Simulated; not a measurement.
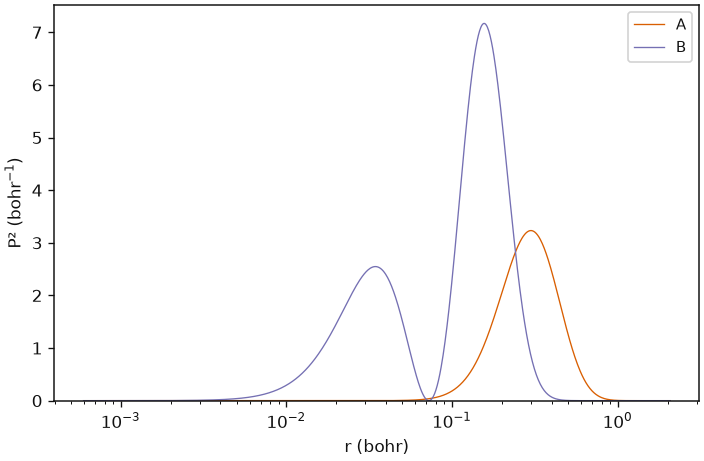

Po³⁵⁺ (Z = 84, 49 electrons); electrons: [Kr] 4d10 4f3. Method: scalar-relativistic Kohn-Sham, LDA (Slater exchange, Perdew-Wang correlation), spin-unpolarised, spherical densities, finite nucleus; computed with the in-house radial solver.

```
Z 84
configuration [Kr] 4d10 4f3 5s0 5p0 5d0
relativity scalar-relativistic
functional lda,pw
spin unpolarised
nucleus finite rms 5.5628 fm
c 137.035999084
```

The plot shows the radial probability densities P² of 4f and 3p.

Q: Which curve belongs to which orbital?

Answer: A is 4f; B is 3p. 3p: outer maximum at 0.156 bohr, ⟨r⟩ = 0.170 bohr, 1 node, eigenvalue −4721 eV; 4f: outer maximum at 0.300 bohr, ⟨r⟩ = 0.353 bohr, 0 nodes, eigenvalue −1390 eV.

Timing: the run behind this took 0.13 s (wall time) on one thread (processor not recorded).
